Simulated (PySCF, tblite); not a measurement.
# Si3H7F: metal-cation adducts

Aim: compute the metal-cation adducts of Si3H7F (`F[SiH]([SiH3])[SiH3]`).

Computed with tblite 0.8.0 and PySCF 2.14.0 and routines of our own; the level stands in each step. Atoms count from 0.

1 further run of the same task is left out (it didn't finish).

### Step 1. The system as given

11 atoms, charge 0, multiplicity 1; geometry from: start built from the parent or by distance geometry.

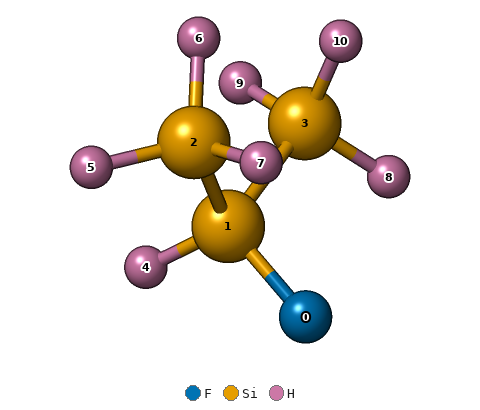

The starting geometry (fluorine blue, silicon amber, hydrogen pink).

### Step 2. Geometry optimisation with GFN2-xTB

The job: settings as JSON, then the geometry in Å.

```
{"job": {"kind": "relax", "xc": "GFN2-xTB", "basis": "xTB"}, "charge": 0, "multiplicity": 1}
F      0.188000    -2.234100    -0.701000
Si     0.134800    -0.540600    -0.811000
Si    -1.799300     0.140400     0.027700
Si     1.707300     0.322900     0.512700
H      0.356200    -0.156200    -2.164800
H     -2.635600     0.581700    -1.136000
H     -1.528800     1.310900     0.890900
H     -2.477100    -0.902700     0.815000
H      2.713800    -0.749700     0.756700
H      2.276300     1.528700    -0.038400
H      1.075200     0.704200     1.796200
```

Launch:

```bash
$ OMP_NUM_THREADS=1 python redox_run.py task.json out
```

One launch serves the whole session: the jobs run in the order shown.

Log:

```text
step      E/eV     max force
  0    -367.69580    2.033
  1    -367.83512    0.732
  2    -367.87829    0.529
  3    -367.89639    0.540
  4    -368.00915    0.759
  5    -368.04763    0.653
  6    -368.08768    0.417
  7    -368.09768    0.203
  8    -368.10178    0.158
  9    -368.10511    0.173
 10    -368.10954    0.158
 11    -368.11227    0.140
 12    -368.11443    0.128
 13    -368.11635    0.118
 14    -368.11862    0.125
 15    -368.12071    0.110
 16    -368.12222    0.134
 17    -368.12343    0.146
 18    -368.12492    0.148
 19    -368.12705    0.160
 20    -368.12968    0.187
 21    -368.13222    0.191
 22    -368.13411    0.144
 23    -368.13547    0.111
 24    -368.13675    0.103
 25    -368.13806    0.118
 26    -368.13967    0.136
 27    -368.14203    0.133
 28    -368.14535    0.211
 29    -368.14863    0.210
 30    -368.15048    0.118
 31    -368.15109    0.066
 32    -368.15150    0.081
 33    -368.15223    0.100
 34    -368.15304    0.093
 35    -368.15358    0.057
 36    -368.15374    0.022
 37    -368.15378    0.021
 38    -368.15385    0.024
 39    -368.15399    0.045
 40    -368.15422    0.058
 41    -368.15445    0.047
 42    -368.15457    0.018
 43    -368.15460    0.012
 44    -368.15461    0.012
 45    -368.15464    0.015
 46    -368.15468    0.017
 47    -368.15472    0.011
 48    -368.15473    0.006
```

The steps of the relaxation: (not every step is listed)

```
step  energy from step 0 (eV)  largest force (eV/Å)
   0                   0.0000                2.0327
   1                  -0.1393                0.7325
   2                  -0.1825                0.5286
   3                  -0.2006                0.5402
   4                  -0.3133                0.7590
   5                  -0.3518                0.6533
   6                  -0.3919                0.4170
   7                  -0.4019                0.2033
   8                  -0.4060                0.1578
  11                  -0.4165                0.1402
  14                  -0.4228                0.1248
  17                  -0.4276                0.1457
  20                  -0.4339                0.1873
  23                  -0.4397                0.1113
  26                  -0.4439                0.1363
  29                  -0.4528                0.2103
  32                  -0.4557                0.0809
  35                  -0.4578                0.0574
  38                  -0.4580                0.0239
  41                  -0.4586                0.0465
  43                  -0.4588                0.0117
  44                  -0.4588                0.0118
  45                  -0.4588                0.0146
  46                  -0.4589                0.0171
  47                  -0.4589                0.0112
  48                  -0.4589                0.0057
```

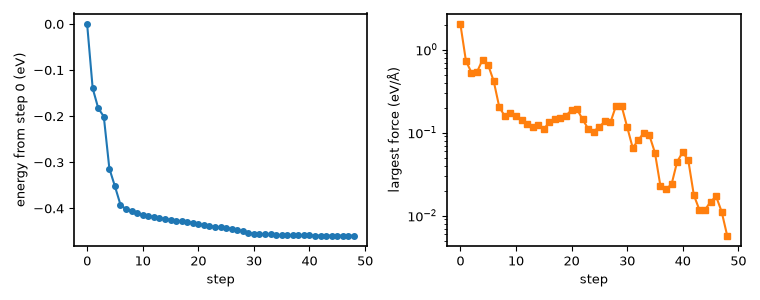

Energy and largest force along the relaxation.

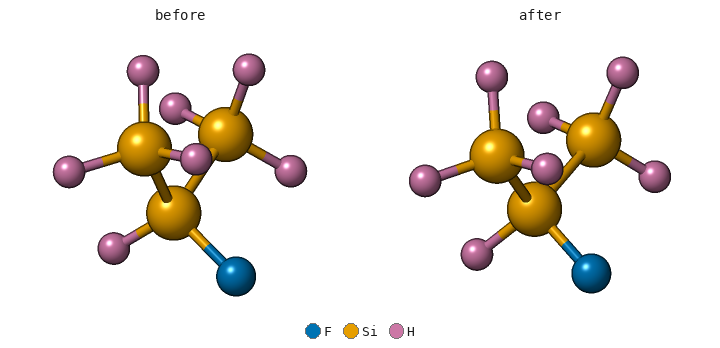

The geometry before (left) and after (right).

Close pairs (by a distance rule), those that changed most:

```
   bond  before (Å)  after (Å)  change (Å)
Si1–Si2       2.215      2.317      +0.101
Si1–Si3       2.229      2.316      +0.087
 F0–Si1       1.698      1.631      -0.067
 Si1–H4       1.425      1.471      +0.046
 Si2–H5       1.499      1.466      -0.033
 Si3–H8       1.491      1.465      -0.026
 Si3–H9       1.443      1.466      +0.023
Si3–H10       1.481      1.468      -0.013
```

The final coordinates are the input of the step that follows.

### Step 3. Infrared spectrum with GFN2-xTB

The job: settings as JSON, then the geometry in Å.

```
{"job": {"kind": "ir", "xc": "GFN2-xTB", "basis": "xTB"}, "charge": 0, "multiplicity": 1}
F      0.173593    -2.063818    -0.671443
Si     0.122765    -0.433470    -0.692321
Si    -2.028505     0.141314    -0.053618
Si     1.935126     0.277883     0.562505
H      0.341722    -0.215539    -2.130268
H     -2.895489     0.500184    -1.180053
H     -1.984864     1.311986     0.830789
H     -2.717243    -0.920812     0.683323
H      2.987550    -0.725557     0.736576
H      2.566126     1.452980    -0.045958
H      1.510067     0.680191     1.908540
```

Log:

```text
mode    cm-1     km/mol
  1     -19.4      0.00
  2     -17.0      0.03
  3      92.7      1.19
  4     160.6     14.11
  5     162.9     14.22
  6     382.7      9.37
  7     407.6      2.80
  8     419.7     27.27
  9     450.5     75.65
 10     465.9     26.35
 11     511.7      7.91
 12     603.8    561.22
 13     683.0    116.53
 14     753.4    126.05
 15     773.7    831.05
 16     802.5     98.74
 17     805.1     48.56
 18     808.1     85.96
 19     816.4    225.71
 20     821.4    292.57
 21    2165.2    171.99
 22    2214.0     87.32
 23    2224.1    407.36
 24    2232.7    188.20
 25    2234.1    467.82
 26    2247.8    337.27
 27    2249.0    391.87
ZPE 152.675  H(298)-E 179.094  G(298)-E 63.785 kJ/mol  S 386.75 J/(mol K)
```

The strongest bands and the atoms that carry them (share of the mass-weighted mode):

```
cm⁻¹  km/mol                                atoms
 604   561.2                    H4 72 %, Si1 14 %
 774   831.0  H7 16 %, H10 15 %, H8 15 %, H6 14 %
 816   225.7           H8 39 %, H10 26 %, H5 12 %
 821   292.6   H5 27 %, H7 25 %, H6 15 %, H9 12 %
2224   407.4                    H10 44 %, H6 44 %
2234   467.8                     H5 60 %, H9 30 %
2248   337.3                              H7 85 %
2249   391.9                              H8 88 %
```

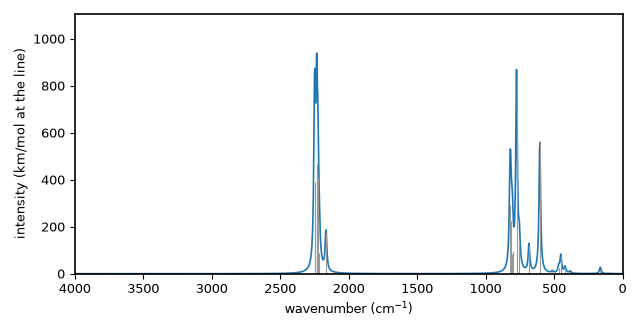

The infrared spectrum from these modes, unscaled. Lines are broadened to a width of 14 cm⁻¹ (Lorentzian).

### Step 4. Geometry optimisation at B3LYP/6-31G*

Settings changed since step 3:

```diff
@@ -1,2 +1,2 @@
-{"job": {"kind": "ir", "xc": "GFN2-xTB", "basis": "xTB"}, "charge": 0, "multiplicity": 1}
+{"job": {"xc": "B3LYP", "basis": "6-31G*", "grid": 1, "kind": "geom"}, "charge": 0, "multiplicity": 1}
 F      0.173593    -2.063818    -0.671443
```

Log:

```text
step   0  E = -972.56223111  max force = 0.022401
step   1  E = -972.56871730  max force = 0.003175
step   2  E = -972.56923755  max force = 0.000751
step   3  E = -972.56951362  max force = 0.000750
step   4  E = -972.57025746  max force = 0.002300
step   5  E = -972.57080007  max force = 0.001945
step   6  E = -972.57109336  max force = 0.000936
step   7  E = -972.57126686  max force = 0.000606
step   8  E = -972.57126853  max force = 0.000381
optimisation converged
```

Wall time 82 s (1 thread of Intel Xeon at 2.50GHz, shared host).

Step by step:

```
step  energy from step 0 (eV)  largest force component (eV/Å)
   0                   0.0000                          1.1519
   1                  -0.1765                          0.1633
   2                  -0.1907                          0.0386
   3                  -0.1982                          0.0386
   4                  -0.2184                          0.1183
   5                  -0.2332                          0.1000
   6                  -0.2412                          0.0481
   7                  -0.2459                          0.0312
   8                  -0.2459                          0.0196
```

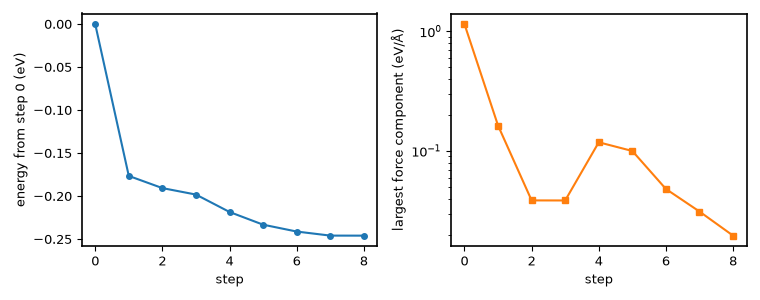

Energy and largest force along the relaxation.

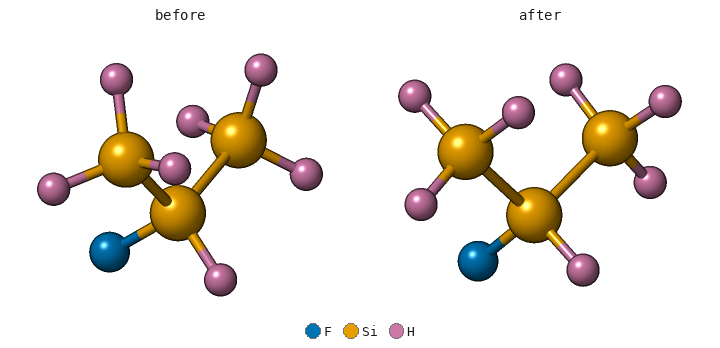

Before and after, at one scale.

Distances of close pairs at the start and the end, largest changes first:

```
   bond  before (Å)  after (Å)  change (Å)
Si1–Si3       2.316      2.356      +0.039
Si1–Si2       2.317      2.354      +0.038
 Si1–H4       1.471      1.496      +0.025
 Si3–H9       1.466      1.491      +0.025
 Si3–H8       1.465      1.489      +0.025
 Si2–H7       1.465      1.489      +0.024
 Si2–H5       1.466      1.489      +0.023
 Si2–H6       1.468      1.491      +0.023
```

The next job starts from the end point, and lists it.

```
                         at the end point                value
rotational constants (GHz, main isotopes)  3.884, 1.850, 1.371
                        dipole moment (D)                 1.16
```

### Step 5. Single point (Si₃H₇F): PBE0-D3(BJ)/def2-TZVP

Geometry: B3LYP/6-31G*.

The job: settings as JSON, then the geometry in Å.

```
{"job": {"kind": "sp", "xc": "PBE0", "basis": "def2-TZVP", "d3": "d3bj", "grid": 2}, "charge": 0, "multiplicity": 1}
F     -0.024899    -2.104243    -0.959647
Si     0.138741    -0.492066    -0.765644
Si    -1.951045     0.434813    -0.202873
Si     1.844427    -0.056088     0.799688
H      0.557292     0.081011    -2.082794
H     -2.972086     0.092257    -1.231194
H     -1.812380     1.917981    -0.145259
H     -2.425580    -0.047756     1.123433
H      3.139888    -0.637590     0.351299
H      2.003216     1.421401     0.918890
H      1.512247    -0.605315     2.142818
```

Log:

```text
coarse grid: 10304 points
cycle   1  E = -972.1365285963  dE = -1.912e-01  |g| = 5.483e-01  |ddm| = 2.373e+00
cycle   2  E = -972.0452605424  dE =  9.127e-02  |g| = 9.525e-01  |ddm| = 7.222e-01
cycle   3  E = -972.1851352475  dE = -1.399e-01  |g| = 3.775e-02  |ddm| = 4.870e-01
cycle   4  E = -972.1853231500  dE = -1.879e-04  |g| = 1.383e-02  |ddm| = 3.650e-02
cycle   5  E = -972.1853652211  dE = -4.207e-05  |g| = 3.422e-03  |ddm| = 1.644e-02
cycle   6  E = -972.1853690830  dE = -3.862e-06  |g| = 3.086e-04  |ddm| = 3.903e-03
final grid: 84992 points
cycle   7  E = -972.1864925209  dE = -1.569e-05  |g| = 2.033e-03  |ddm| = 1.105e-02
cycle   8  E = -972.1864919172  dE =  6.037e-07  |g| = 2.854e-03  |ddm| = 2.280e-03
cycle   9  E = -972.1864931114  dE = -1.194e-06  |g| = 2.642e-04  |ddm| = 1.352e-03
cycle  10  E = -972.1864931207  dE = -9.310e-09  |g| = 5.330e-05  |ddm| = 2.005e-04
converged SCF energy = -972.1864931207
```

Run time: 31 s. Hardware: 1 thread of Intel Xeon at 2.50GHz, shared host; peak memory 0.61 GiB.

### Step 6. Optimising the geometry with GFN2-xTB

This step treats AgFH7Si3+, `F[SiH]([SiH3])[SiH3].[Ag+]`.

The job: settings as JSON, then the geometry in Å.

```
{"job": {"kind": "relax", "xc": "GFN2-xTB", "basis": "xTB"}, "charge": 1, "multiplicity": 1}
F     -0.008700    -2.110400    -0.964900
Si     0.128000    -0.483400    -0.788700
Si    -1.933600     0.427200    -0.199700
Si     1.841900    -0.041500     0.779100
H      0.554100     0.077200    -2.071500
H     -2.983100     0.090500    -1.240000
H     -1.812000     1.923800    -0.156300
H     -2.414100    -0.038700     1.128500
H      3.148900    -0.644400     0.350100
H      1.993900     1.418700     0.924200
H      1.505300    -0.609300     2.135900
Ag     0.074700    -4.177800    -1.423700
```

Log:

```text
step      E/eV     max force
  0    -461.78257    3.318
  1    -461.98485    2.176
  2    -462.20130    0.990
  3    -462.25736    0.548
  4    -462.28588    0.386
  5    -462.30877    0.359
  6    -462.32313    0.317
  7    -462.33303    0.245
  8    -462.34215    0.226
  9    -462.35137    0.248
 10    -462.35912    0.248
 11    -462.36573    0.206
 12    -462.37219    0.253
 13    -462.37943    0.241
 14    -462.38626    0.152
 15    -462.38953    0.120
 16    -462.39064    0.096
 17    -462.39165    0.085
 18    -462.39304    0.105
 19    -462.39497    0.137
 20    -462.39703    0.147
 21    -462.39883    0.155
 22    -462.40043    0.139
 23    -462.40223    0.130
 24    -462.40423    0.135
 25    -462.40584    0.100
 26    -462.40696    0.097
 27    -462.40804    0.097
 28    -462.40964    0.153
 29    -462.41202    0.182
 30    -462.41483    0.160
 31    -462.41717    0.115
 32    -462.41845    0.089
 33    -462.41905    0.062
 34    -462.41954    0.055
 35    -462.42009    0.055
 36    -462.42073    0.096
 37    -462.42162    0.130
 38    -462.42279    0.131
 39    -462.42393    0.097
 40    -462.42465    0.074
 41    -462.42504    0.065
 42    -462.42540    0.072
 43    -462.42608    0.103
 44    -462.42738    0.129
 45    -462.42941    0.129
 46    -462.43141    0.117
 47    -462.43253    0.088
 48    -462.43290    0.065
 49    -462.43319    0.056
 50    -462.43381    0.077
 51    -462.43469    0.091
 52    -462.43566    0.080
 53    -462.43619    0.044
 54    -462.43636    0.025
 55    -462.43643    0.024
 56    -462.43649    0.025
 57    -462.43657    0.029
 58    -462.43667    0.029
 59    -462.43678    0.021
 60    -462.43686    0.019
 61    -462.43689    0.017
 62    -462.43691    0.016
 63    -462.43693    0.014
 64    -462.43697    0.021
 65    -462.43703    0.028
 66    -462.43709    0.024
 67    -462.43713    0.016
 68    -462.43714    0.008
```

Along the way: (not every step is listed)

```
step  energy from step 0 (eV)  largest force (eV/Å)
   0                   0.0000                3.3178
   1                  -0.2023                2.1760
   2                  -0.4187                0.9904
   3                  -0.4748                0.5482
   4                  -0.5033                0.3865
   5                  -0.5262                0.3594
   6                  -0.5406                0.3174
   7                  -0.5505                0.2454
   8                  -0.5596                0.2260
  13                  -0.5969                0.2408
  18                  -0.6105                0.1050
  23                  -0.6197                0.1296
  28                  -0.6271                0.1531
  33                  -0.6365                0.0619
  38                  -0.6402                0.1308
  43                  -0.6435                0.1028
  48                  -0.6503                0.0646
  53                  -0.6536                0.0439
  58                  -0.6541                0.0289
  63                  -0.6544                0.0143
  64                  -0.6544                0.0212
  65                  -0.6545                0.0282
  66                  -0.6545                0.0238
  67                  -0.6546                0.0162
  68                  -0.6546                0.0081
```

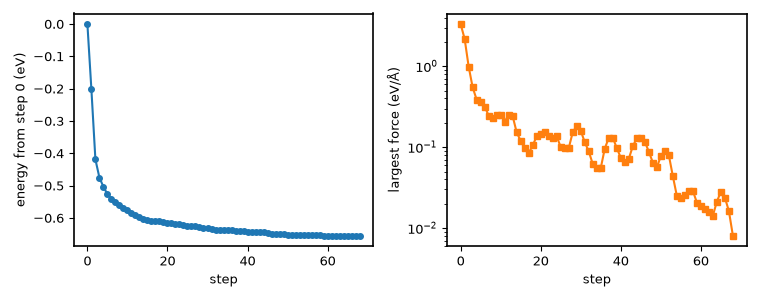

Energy and force, step by step.

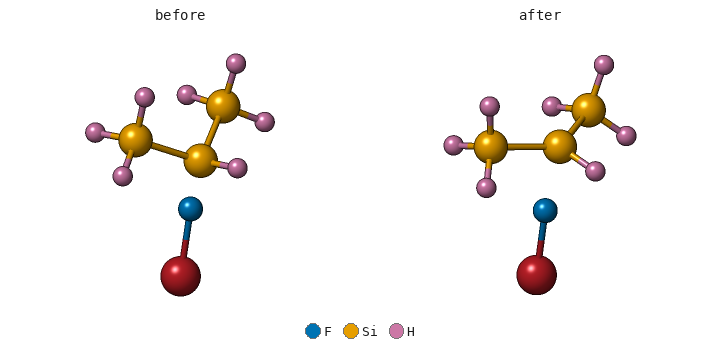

Before and after, at one scale.

Close pairs (by a distance rule), those that changed most:

```
   bond  before (Å)  after (Å)  change (Å)
 F0–Si1       1.642      2.196      +0.554
 Si2–H5       1.516      1.467      -0.048
Si3–H10       1.509      1.467      -0.042
 Si2–H6       1.502      1.466      -0.037
 Si3–H8       1.502      1.467      -0.034
F0–Ag11       2.119      2.091      -0.029
Si1–Si2       2.329      2.353      +0.024
 Si2–H7       1.487      1.466      -0.021
```

The next job starts from the end point, and lists it.

### Step 7. Harmonic vibrations with GFN2-xTB

The job: settings as JSON, then the geometry in Å.

```
{"job": {"kind": "ir", "xc": "GFN2-xTB", "basis": "xTB"}, "charge": 1, "multiplicity": 1}
F     -0.017125    -2.083251    -0.795735
Si     0.178395     0.095117    -0.597389
Si    -2.128489     0.460859    -0.309231
Si     2.064594    -0.042645     0.802690
H      0.560449     0.114906    -2.016115
H     -2.893176    -0.084079    -1.436553
H     -2.348499     1.905833    -0.201160
H     -2.544058    -0.203819     0.930161
H      3.162398    -0.760627     0.144814
H      2.483974     1.321393     1.135298
H      1.681414    -0.760337     2.022986
Ag    -0.104494    -4.131368    -1.206717
```

Log:

```text
mode    cm-1     km/mol
  1      15.8      0.16
  2      24.7      0.65
  3      29.8      0.15
  4      50.0      4.78
  5      68.2      1.52
  6      99.0     15.50
  7     107.9     18.30
  8     152.4     52.51
  9     325.3     44.74
 10     333.9    112.54
 11     383.9      7.31
 12     416.3     18.86
 13     434.5     65.17
 14     451.0     39.64
 15     469.4     64.53
 16     549.5    457.61
 17     551.0     65.95
 18     721.8    887.99
 19     753.5     40.56
 20     755.8      2.31
 21     762.9    333.91
 22     772.3      9.84
 23     781.3    245.13
 24    2175.5    111.07
 25    2229.9    124.57
 26    2234.5    116.61
 27    2238.8      3.48
 28    2247.9    493.60
 29    2253.4     41.21
 30    2259.1    481.97
ZPE 147.436  H(298)-E 182.319  G(298)-E 42.957 kJ/mol  S 467.42 J/(mol K)
```

Which atoms move in the most intense modes:

```
cm⁻¹  km/mol                                atoms
 550   457.6                    H4 67 %, Si1 14 %
 722   888.0  H7 17 %, H10 17 %, H6 17 %, H9 16 %
 763   333.9  H6 28 %, H9 23 %, H7 23 %, H10 19 %
 781   245.1  H8 33 %, H10 24 %, H5 20 %, H7 14 %
2230   124.6                     H8 68 %, H5 18 %
2234   116.6                     H5 68 %, H8 23 %
2248   493.6                    H7 46 %, H10 34 %
2259   482.0                     H9 63 %, H6 25 %
```

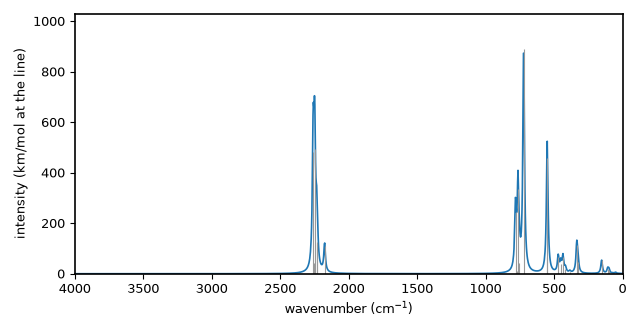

The infrared spectrum from these modes, unscaled. Lines are broadened to a width of 14 cm⁻¹ (Lorentzian).

(Part 1 of 3 ends here.)
